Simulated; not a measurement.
## Molecular dynamics, with input and output: BH₂O₂F₃ (part 2 of 4)

BH₂O₂F₃; RKS PBE0-D4/def2-SVP.

Geometry of the input (Å):
```
B  -0.7326  -0.1798  -0.4028
F  0.3015  -0.1560  -1.6804
F  -0.9200  -1.4271  -0.0153
F  -1.7675  0.5844  -0.7263
H  0.8106  0.3722  -0.8508
O  0.3416  0.6157  0.3267
O  1.0526  -0.1690  1.2758
H  0.9137  0.3596  2.0729
```

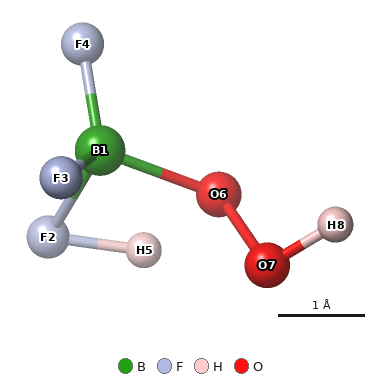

**Figure 1.** The geometry at step 14 of the log (ball-and-stick view, seen at a tilt; atoms are numbered from 1 in the order of the input).

```
Total energy: -12932.54434629 eV, -475.2622387327 hartree
Atom 0 at    -0.713733    -0.270515    -0.762759 Å, force    -2.381752    -0.053298     4.013298 eV/Å
Atom 1 at     0.110628    -0.193609    -1.725590 Å, force     1.205108    -0.338528    -3.396135 eV/Å
Atom 2 at    -0.832226    -1.419271    -0.013437 Å, force    -0.063215     1.200206    -1.277074 eV/Å
Atom 3 at    -1.761531     0.616872    -0.648994 Å, force     1.174205    -1.143912    -0.464707 eV/Å
Atom 4 at     1.407179     0.923444    -0.113549 Å, force    -2.019561    -0.862647     0.923531 eV/Å
Atom 5 at     0.539539     0.605296     0.331464 Å, force     1.704174     1.591789    -0.904335 eV/Å
Atom 6 at     0.958497    -0.123457     1.427384 Å, force     0.231094    -0.235020     0.951523 eV/Å
Atom 7 at     0.299527     0.172528     2.074256 Å, force     0.149948    -0.158590     0.153900 eV/Å
Dipole moment:     0.491398     0.397470     0.326443 e Å
```

Trajectory as extended XYZ (Å, eV, eV/Å), 81 frames, from step=0 to step=80
```
8
Properties=species:S:1:pos:R:3:forces:R:3 step=0 time_fs=0.0 energy=-12932.00843 temperature=200.0
B    -0.7326   -0.1798   -0.4028    0.0035   0.0467  -0.0760
F     0.3015   -0.1560   -1.6804   -0.0358   0.0012   0.1065
F    -0.9200   -1.4271   -0.0153    0.0556   0.0208   0.0349
F    -1.7675    0.5844   -0.7263   -0.0001   0.0043   0.0100
H     0.8106    0.3722   -0.8508    0.0202   0.0268  -0.0666
O     0.3416    0.6157    0.3267    0.0778  -0.1935   0.1075
O     1.0526   -0.1690    1.2758   -0.0873   0.0214  -0.2156
H     0.9137    0.3596    2.0729   -0.0338   0.0723   0.0994
8
Properties=species:S:1:pos:R:3:forces:R:3 step=1 time_fs=0.5 energy=-12932.00845 temperature=200.0
B    -0.7299   -0.1798   -0.4038   -0.0688   0.0965  -0.0962
F     0.2985   -0.1573   -1.6812   -0.0111   0.0298   0.1201
F    -0.9185   -1.4256   -0.0166    0.0521  -0.0479   0.0612
F    -1.7670    0.5841   -0.7258    0.0284  -0.0029   0.0179
H     0.8100    0.3741   -0.8534    0.0287   0.0093  -0.0533
O     0.3427    0.6155    0.3267    0.0916  -0.1654   0.1349
O     1.0513   -0.1683    1.2779   -0.0606   0.0058  -0.1832
H     0.9099    0.3516    2.0822   -0.0602   0.0748  -0.0013
8
Properties=species:S:1:pos:R:3:forces:R:3 step=2 time_fs=1.0 energy=-12932.00718 temperature=198.4
B    -0.7271   -0.1797   -0.4048   -0.1396   0.1449  -0.1138
F     0.2954   -0.1586   -1.6820    0.0148   0.0587   0.1324
F    -0.9170   -1.4241   -0.0178    0.0484  -0.1159   0.0872
F    -1.7666    0.5838   -0.7253    0.0559  -0.0092   0.0251
H     0.8095    0.3759   -0.8561    0.0362  -0.0087  -0.0400
O     0.3439    0.6152    0.3266    0.1026  -0.1364   0.1588
O     1.0499   -0.1675    1.2801   -0.0349  -0.0045  -0.1381
H     0.9060    0.3439    2.0915   -0.0834   0.0712  -0.1115
8
Properties=species:S:1:pos:R:3:forces:R:3 step=3 time_fs=1.5 energy=-12932.00469 temperature=195.2
B    -0.7244   -0.1796   -0.4059   -0.2080   0.1909  -0.1286
F     0.2923   -0.1599   -1.6827    0.0418   0.0879   0.1435
F    -0.9155   -1.4227   -0.0191    0.0445  -0.1826   0.1125
F    -1.7661    0.5835   -0.7248    0.0817  -0.0143   0.0317
H     0.8091    0.3777   -0.8589    0.0427  -0.0271  -0.0269
O     0.3450    0.6149    0.3266    0.1111  -0.1072   0.1785
O     1.0486   -0.1668    1.2822   -0.0094  -0.0149  -0.0898
H     0.9019    0.3363    2.1005   -0.1043   0.0672  -0.2209
8
Properties=species:S:1:pos:R:3:forces:R:3 step=4 time_fs=2.0 energy=-12932.00117 temperature=190.7
B    -0.7217   -0.1795   -0.4069   -0.2735   0.2333  -0.1403
F     0.2892   -0.1611   -1.6834    0.0698   0.1172   0.1534
F    -0.9140   -1.4212   -0.0203    0.0406  -0.2470   0.1371
F    -1.7656    0.5832   -0.7242    0.1053  -0.0177   0.0374
H     0.8088    0.3795   -0.8618    0.0479  -0.0455  -0.0141
O     0.3462    0.6146    0.3266    0.1174  -0.0783   0.1936
O     1.0472   -0.1660    1.2843    0.0167  -0.0300  -0.0477
H     0.8975    0.3289    2.1090   -0.1241   0.0679  -0.3194
8
Properties=species:S:1:pos:R:3:forces:R:3 step=5 time_fs=2.5 energy=-12931.99689 temperature=185.2
B    -0.7191   -0.1793   -0.4080   -0.3355   0.2711  -0.1487
F     0.2862   -0.1624   -1.6842    0.0988   0.1465   0.1623
F    -0.9125   -1.4198   -0.0216    0.0367  -0.3084   0.1605
F    -1.7651    0.5828   -0.7237    0.1262  -0.0191   0.0421
H     0.8086    0.3811   -0.8647    0.0517  -0.0637  -0.0015
O     0.3474    0.6143    0.3267    0.1218  -0.0502   0.2036
O     1.0458   -0.1653    1.2863    0.0443  -0.0532  -0.0200
H     0.8928    0.3217    2.1167   -0.1440   0.0771  -0.3982
8
Properties=species:S:1:pos:R:3:forces:R:3 step=6 time_fs=3.0 energy=-12931.99220 temperature=179.2
B    -0.7166   -0.1791   -0.4092   -0.3935   0.3035  -0.1537
F     0.2831   -0.1636   -1.6849    0.1288   0.1755   0.1700
F    -0.9110   -1.4184   -0.0228    0.0329  -0.3661   0.1827
F    -1.7646    0.5825   -0.7232    0.1440  -0.0184   0.0458
H     0.8086    0.3826   -0.8676    0.0542  -0.0815   0.0107
O     0.3486    0.6139    0.3267    0.1246  -0.0235   0.2083
O     1.0445   -0.1646    1.2884    0.0738  -0.0865  -0.0128
H     0.8878    0.3146    2.1234   -0.1647   0.0970  -0.4510
8
Properties=species:S:1:pos:R:3:forces:R:3 step=7 time_fs=3.5 energy=-12931.98739 temperature=173.0
B    -0.7141   -0.1788   -0.4103   -0.4470   0.3297  -0.1550
F     0.2801   -0.1648   -1.6855    0.1595   0.2041   0.1766
F    -0.9095   -1.4171   -0.0240    0.0292  -0.4195   0.2035
F    -1.7641    0.5822   -0.7226    0.1582  -0.0152   0.0485
H     0.8087    0.3840   -0.8705    0.0552  -0.0986   0.0225
O     0.3498    0.6136    0.3269    0.1261   0.0014   0.2073
O     1.0432   -0.1639    1.2905    0.1055  -0.1302  -0.0294
H     0.8824    0.3078    2.1291   -0.1868   0.1284  -0.4740
8
Properties=species:S:1:pos:R:3:forces:R:3 step=8 time_fs=4.0 energy=-12931.98272 temperature=167.0
B    -0.7118   -0.1784   -0.4115   -0.4955   0.3491  -0.1525
F     0.2771   -0.1660   -1.6862    0.1907   0.2319   0.1820
F    -0.9080   -1.4158   -0.0251    0.0257  -0.4679   0.2226
F    -1.7636    0.5819   -0.7221    0.1686  -0.0094   0.0501
H     0.8089    0.3850   -0.8733    0.0549  -0.1146   0.0340
O     0.3510    0.6133    0.3270    0.1267   0.0240   0.2003
O     1.0418   -0.1632    1.2926    0.1393  -0.1830  -0.0700
H     0.8765    0.3013    2.1337   -0.2103   0.1700  -0.4665
8
Properties=species:S:1:pos:R:3:forces:R:3 step=9 time_fs=4.5 energy=-12931.97832 temperature=161.3
B    -0.7096   -0.1780   -0.4128   -0.5389   0.3612  -0.1463
F     0.2741   -0.1672   -1.6868    0.2225   0.2588   0.1861
F    -0.9065   -1.4146   -0.0262    0.0224  -0.5110   0.2400
F    -1.7630    0.5816   -0.7215    0.1749  -0.0009   0.0505
H     0.8092    0.3858   -0.8761    0.0533  -0.1293   0.0452
O     0.3523    0.6129    0.3272    0.1264   0.0440   0.1871
O     1.0405   -0.1625    1.2946    0.1743  -0.2422  -0.1318
H     0.8701    0.2952    2.1371   -0.2350   0.2193  -0.4309
8
Properties=species:S:1:pos:R:3:forces:R:3 step=10 time_fs=5.0 energy=-12931.97428 temperature=156.1
B    -0.7074   -0.1774   -0.4141   -0.5768   0.3657  -0.1361
F     0.2711   -0.1683   -1.6874    0.2544   0.2844   0.1889
F    -0.9050   -1.4134   -0.0273    0.0194  -0.5483   0.2555
F    -1.7625    0.5813   -0.7210    0.1768   0.0104   0.0498
H     0.8097    0.3863   -0.8787    0.0507  -0.1422   0.0562
O     0.3536    0.6126    0.3274    0.1256   0.0611   0.1672
O     1.0393   -0.1619    1.2967    0.2096  -0.3035  -0.2088
H     0.8632    0.2896    2.1395   -0.2596   0.2724  -0.3727
8
Properties=species:S:1:pos:R:3:forces:R:3 step=11 time_fs=5.5 energy=-12931.97064 temperature=151.4
B    -0.7054   -0.1768   -0.4154   -0.6089   0.3624  -0.1222
F     0.2682   -0.1694   -1.6880    0.2864   0.3086   0.1903
F    -0.9035   -1.4123   -0.0284    0.0166  -0.5795   0.2691
F    -1.7618    0.5809   -0.7204    0.1741   0.0246   0.0480
H     0.8103    0.3864   -0.8812    0.0470  -0.1532   0.0670
O     0.3549    0.6123    0.3276    0.1243   0.0751   0.1402
O     1.0380   -0.1613    1.2987    0.2433  -0.3621  -0.2924
H     0.8557    0.2846    2.1410   -0.2828   0.3242  -0.3000
8
Properties=species:S:1:pos:R:3:forces:R:3 step=12 time_fs=6.0 energy=-12931.96749 temperature=147.4
B    -0.7036   -0.1761   -0.4167   -0.6352   0.3513  -0.1045
F     0.2653   -0.1705   -1.6886    0.3181   0.3310   0.1901
F    -0.9019   -1.4113   -0.0294    0.0141  -0.6046   0.2807
F    -1.7612    0.5806   -0.7198    0.1668   0.0415   0.0451
H     0.8110    0.3862   -0.8836    0.0426  -0.1620   0.0777
O     0.3562    0.6120    0.3278    0.1227   0.0859   0.1059
O     1.0368   -0.1608    1.3006    0.2731  -0.4124  -0.3721
H     0.8474    0.2805    2.1418   -0.3023   0.3692  -0.2228
8
Properties=species:S:1:pos:R:3:forces:R:3 step=13 time_fs=6.5 energy=-12931.96491 temperature=144.1
B    -0.7019   -0.1753   -0.4180   -0.6555   0.3325  -0.0834
F     0.2624   -0.1715   -1.6891    0.3494   0.3515   0.1884
F    -0.9004   -1.4104   -0.0304    0.0119  -0.6235   0.2903
F    -1.7606    0.5803   -0.7193    0.1547   0.0612   0.0412
H     0.8118    0.3856   -0.8857    0.0376  -0.1682   0.0883
O     0.3575    0.6117    0.3281    0.1209   0.0935   0.0638
O     1.0357   -0.1603    1.3025    0.2966  -0.4488  -0.4370
H     0.8385    0.2772    2.1421   -0.3156   0.4018  -0.1516
8
Properties=species:S:1:pos:R:3:forces:R:3 step=14 time_fs=7.0 energy=-12931.96302 temperature=141.7
B    -0.7003   -0.1745   -0.4194   -0.6697   0.3063  -0.0590
F     0.2596   -0.1724   -1.6896    0.3800   0.3697   0.1851
F    -0.8989   -1.4095   -0.0314    0.0098  -0.6364   0.2979
F    -1.7599    0.5800   -0.7187    0.1379   0.0836   0.0363
H     0.8126    0.3846   -0.8877    0.0322  -0.1716   0.0991
O     0.3589    0.6114    0.3284    0.1190   0.0979   0.0140
O     1.0346   -0.1599    1.3044    0.3108  -0.4666  -0.4769
H     0.8288    0.2749    2.1420   -0.3200   0.4170  -0.0965
8
Properties=species:S:1:pos:R:3:forces:R:3 step=15 time_fs=7.5 energy=-12931.96187 temperature=140.2
B    -0.6989   -0.1736   -0.4208   -0.6779   0.2731  -0.0318
F     0.2568   -0.1734   -1.6901    0.4096   0.3856   0.1802
F    -0.8974   -1.4088   -0.0323    0.0079  -0.6433   0.3037
F    -1.7592    0.5797   -0.7181    0.1165   0.1084   0.0305
H     0.8136    0.3832   -0.8894    0.0266  -0.1722   0.1099
O     0.3602    0.6112    0.3286    0.1171   0.0993  -0.0434
O     1.0335   -0.1596    1.3062    0.3134  -0.4624  -0.4844
H     0.8183    0.2736    2.1416   -0.3132   0.4114  -0.0647
8
Properties=species:S:1:pos:R:3:forces:R:3 step=16 time_fs=8.0 energy=-12931.96142 temperature=139.6
B    -0.6976   -0.1726   -0.4222   -0.6801   0.2333  -0.0022
F     0.2541   -0.1742   -1.6906    0.4380   0.3991   0.1739
F    -0.8958   -1.4081   -0.0332    0.0060  -0.6445   0.3077
F    -1.7585    0.5794   -0.7175    0.0905   0.1355   0.0239
H     0.8146    0.3813   -0.8909    0.0211  -0.1698   0.1209
O     0.3616    0.6109    0.3289    0.1154   0.0978  -0.1081
O     1.0325   -0.1593    1.3079    0.3024  -0.4349  -0.4564
H     0.8071    0.2732    2.1412   -0.2934   0.3836  -0.0598
8
Properties=species:S:1:pos:R:3:forces:R:3 step=17 time_fs=8.5 energy=-12931.96149 temperature=139.7
B    -0.6965   -0.1715   -0.4236   -0.6765   0.1873   0.0290
F     0.2515   -0.1751   -1.6910    0.4651   0.4100   0.1664
F    -0.8943   -1.4074   -0.0341    0.0041  -0.6404   0.3102
F    -1.7578    0.5792   -0.7169    0.0603   0.1647   0.0168
H     0.8157    0.3791   -0.8920    0.0158  -0.1645   0.1321
O     0.3630    0.6107    0.3291    0.1142   0.0936  -0.1792
O     1.0315   -0.1591    1.3095    0.2771  -0.3855  -0.3943
H     0.7951    0.2738    2.1405   -0.2601   0.3348  -0.0809
8
Properties=species:S:1:pos:R:3:forces:R:3 step=18 time_fs=9.0 energy=-12931.96180 temperature=140.1
B    -0.6956   -0.1705   -0.4250   -0.6674   0.1359   0.0612
F     0.2489   -0.1758   -1.6914    0.4904   0.4184   0.1578
F    -0.8928   -1.4069   -0.0349    0.0022  -0.6315   0.3111
F    -1.7571    0.5789   -0.7163    0.0261   0.1957   0.0092
H     0.8168    0.3765   -0.8929    0.0108  -0.1562   0.1435
O     0.3645    0.6105    0.3294    0.1138   0.0869  -0.2558
O     1.0305   -0.1590    1.3111    0.2383  -0.3174  -0.3045
H     0.7826    0.2752    2.1397   -0.2142   0.2681  -0.1225
8
Properties=species:S:1:pos:R:3:forces:R:3 step=19 time_fs=9.5 energy=-12931.96203 temperature=140.4
B    -0.6948   -0.1694   -0.4264   -0.6531   0.0797   0.0936
F     0.2463   -0.1765   -1.6918    0.5140   0.4243   0.1484
F    -0.8912   -1.4065   -0.0356    0.0001  -0.6181   0.3109
F    -1.7564    0.5787   -0.7157   -0.0117   0.2283   0.0013
H     0.8180    0.3734   -0.8934    0.0064  -0.1450   0.1550
O     0.3659    0.6103    0.3295    0.1143   0.0779  -0.3366
O     1.0296   -0.1589    1.3126    0.1880  -0.2360  -0.1966
H     0.7695    0.2772    2.1386   -0.1580   0.1890  -0.1760
8
Properties=species:S:1:pos:R:3:forces:R:3 step=20 time_fs=10.0 energy=-12931.96193 temperature=140.3
B    -0.6941   -0.1682   -0.4277   -0.6340   0.0194   0.1253
F     0.2439   -0.1772   -1.6922    0.5356   0.4279   0.1386
F    -0.8897   -1.4061   -0.0363   -0.0022  -0.6009   0.3097
F    -1.7557    0.5785   -0.7151   -0.0527   0.2619  -0.0067
H     0.8191    0.3701   -0.8935    0.0026  -0.1312   0.1667
O     0.3674    0.6101    0.3297    0.1162   0.0669  -0.4202
O     1.0288   -0.1589    1.3141    0.1293  -0.1476  -0.0825
H     0.7561    0.2797    2.1370   -0.0948   0.1036  -0.2310
8
Properties=species:S:1:pos:R:3:forces:R:3 step=21 time_fs=10.5 energy=-12931.96134 temperature=139.5
B    -0.6936   -0.1671   -0.4290   -0.6106  -0.0442   0.1553
F     0.2415   -0.1778   -1.6926    0.5550   0.4292   0.1288
F    -0.8882   -1.4058   -0.0370   -0.0048  -0.5803   0.3077
F    -1.7549    0.5784   -0.7145   -0.0962   0.2964  -0.0145
H     0.8203    0.3664   -0.8932   -0.0004  -0.1150   0.1786
O     0.3688    0.6099    0.3297    0.1197   0.0540  -0.5049
O     1.0279   -0.1588    1.3156    0.0664  -0.0588   0.0262
H     0.7424    0.2824    2.1350   -0.0289   0.0187  -0.2772
8
Properties=species:S:1:pos:R:3:forces:R:3 step=22 time_fs=11.0 energy=-12931.96025 temperature=138.2
B    -0.6932   -0.1660   -0.4303   -0.5834  -0.1101   0.1826
F     0.2391   -0.1783   -1.6929    0.5721   0.4284   0.1193
F    -0.8867   -1.4056   -0.0377   -0.0079  -0.5571   0.3053
F    -1.7542    0.5783   -0.7139   -0.1419   0.3312  -0.0219
H     0.8215    0.3625   -0.8925   -0.0027  -0.0964   0.1906
O     0.3703    0.6097    0.3297    0.1250   0.0395  -0.5893
O     1.0271   -0.1588    1.3170    0.0034   0.0243   0.1189
H     0.7287    0.2852    2.1322    0.0353  -0.0597  -0.3055
8
Properties=species:S:1:pos:R:3:forces:R:3 step=23 time_fs=11.5 energy=-12931.95874 temperature=136.3
B    -0.6929   -0.1649   -0.4316   -0.5529  -0.1776   0.2062
F     0.2369   -0.1788   -1.6933    0.5867   0.4256   0.1106
F    -0.8851   -1.4054   -0.0383   -0.0114  -0.5317   0.3026
F    -1.7536    0.5782   -0.7133   -0.1890   0.3659  -0.0288
H     0.8226    0.3583   -0.8914   -0.0043  -0.0759   0.2029
O     0.3718    0.6095    0.3296    0.1325   0.0236  -0.6718
O     1.0262   -0.1588    1.3185   -0.0552   0.0966   0.1873
H     0.7150    0.2878    2.1287    0.0936  -0.1265  -0.3090
8
Properties=species:S:1:pos:R:3:forces:R:3 step=24 time_fs=12.0 energy=-12931.95694 temperature=134.0
B    -0.6928   -0.1639   -0.4328   -0.5197  -0.2455   0.2250
F     0.2347   -0.1793   -1.6936    0.5987   0.4211   0.1029
F    -0.8836   -1.4053   -0.0389   -0.0154  -0.5049   0.3001
F    -1.7529    0.5782   -0.7127   -0.2369   0.4001  -0.0348
H     0.8238    0.3539   -0.8897   -0.0051  -0.0536   0.2155
O     0.3734    0.6094    0.3294    0.1423   0.0065  -0.7510
O     1.0254   -0.1587    1.3201   -0.1059   0.1543   0.2262
H     0.7016    0.2902    2.1245    0.1421  -0.1779  -0.2839
8
Properties=species:S:1:pos:R:3:forces:R:3 step=25 time_fs=12.5 energy=-12931.95496 temperature=131.5
B    -0.6928   -0.1629   -0.4339   -0.4844  -0.3130   0.2381
F     0.2326   -0.1797   -1.6939    0.6078   0.4149   0.0967
F    -0.8821   -1.4053   -0.0394   -0.0201  -0.4773   0.2979
F    -1.7523    0.5782   -0.7122   -0.2850   0.4332  -0.0398
H     0.8249    0.3494   -0.8876   -0.0052  -0.0298   0.2286
O     0.3749    0.6092    0.3291    0.1545  -0.0118  -0.8256
O     1.0245   -0.1587    1.3216   -0.1459   0.1955   0.2336
H     0.6885    0.2921    2.1196    0.1783  -0.2119  -0.2294
8
Properties=species:S:1:pos:R:3:forces:R:3 step=26 time_fs=13.0 energy=-12931.95285 temperature=128.8
B    -0.6929   -0.1619   -0.4350   -0.4476  -0.3789   0.2443
F     0.2305   -0.1800   -1.6942    0.6139   0.4073   0.0923
F    -0.8805   -1.4053   -0.0399   -0.0255  -0.4494   0.2963
F    -1.7517    0.5783   -0.7116   -0.3326   0.4648  -0.0434
H     0.8261    0.3449   -0.8849   -0.0046  -0.0046   0.2423
O     0.3765    0.6090    0.3287    0.1693  -0.0309  -0.8943
O     1.0236   -0.1586    1.3233   -0.1735   0.2198   0.2105
H     0.6758    0.2935    2.1141    0.2005  -0.2281  -0.1478
8
Properties=species:S:1:pos:R:3:forces:R:3 step=27 time_fs=13.5 energy=-12931.95065 temperature=126.0
B    -0.6931   -0.1611   -0.4361   -0.4099  -0.4424   0.2426
F     0.2286   -0.1803   -1.6945    0.6168   0.3983   0.0899
F    -0.8790   -1.4054   -0.0403   -0.0316  -0.4218   0.2955
F    -1.7511    0.5784   -0.7110   -0.3789   0.4944  -0.0456
H     0.8272    0.3403   -0.8816   -0.0033   0.0217   0.2568
O     0.3781    0.6089    0.3281    0.1867  -0.0508  -0.9559
O     1.0227   -0.1585    1.3249   -0.1885   0.2286   0.1610
H     0.6636    0.2943    2.1083    0.2087  -0.2280  -0.0443
8
Properties=species:S:1:pos:R:3:forces:R:3 step=28 time_fs=14.0 energy=-12931.94841 temperature=123.1
B    -0.6933   -0.1603   -0.4371   -0.3719  -0.5025   0.2322
F     0.2267   -0.1805   -1.6947    0.6162   0.3881   0.0899
F    -0.8775   -1.4056   -0.0408   -0.0385  -0.3951   0.2958
F    -1.7506    0.5786   -0.7104   -0.4235   0.5215  -0.0460
H     0.8283    0.3358   -0.8777   -0.0013   0.0489   0.2726
O     0.3797    0.6087    0.3274    0.2067  -0.0713  -1.0095
O     1.0218   -0.1583    1.3265   -0.1923   0.2252   0.0918
H     0.6519    0.2946    2.1024    0.2046  -0.2148   0.0733
```

Time and hardware: the run behind this (8 atoms in its input) took 3.1 min (wall time) on 4 threads of Intel Xeon at 2.5 GHz. Launch command: `dft run in.yaml --threads 4 --pin off --events-out ev --progress --plain --max-ram 9574MiB`. The host was shared, and the program was a development build.
